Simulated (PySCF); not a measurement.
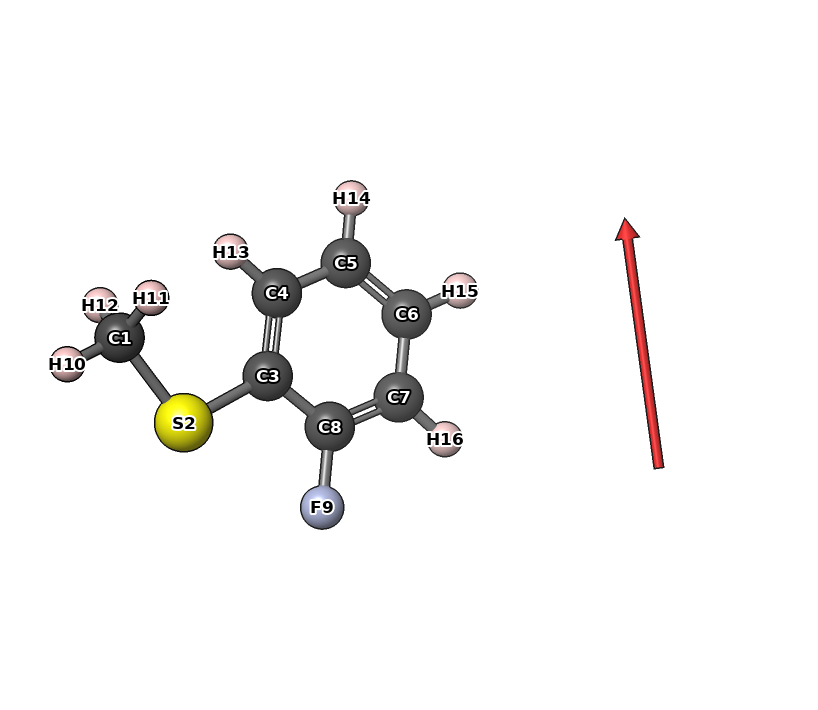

The arrow beside the molecule shows the direction of the dipole moment, from the negative to the positive end (its length means nothing). Computed geometry: GFN2-xTB optimisation. No frequency run is at hand to confirm it as a minimum. Properties computed with CAM-B3LYP/def2-SVPD, gas phase (PySCF 2.14.0).

How large is the dipole moment?

2.82 D; it points from the side of F9 to the side of H14 (the outermost atoms at the two ends).

The TDDFT CAM-B3LYP/def2-SVPD run behind this (16 atoms in its input) took 42 s of wall time on one thread (processor not recorded).
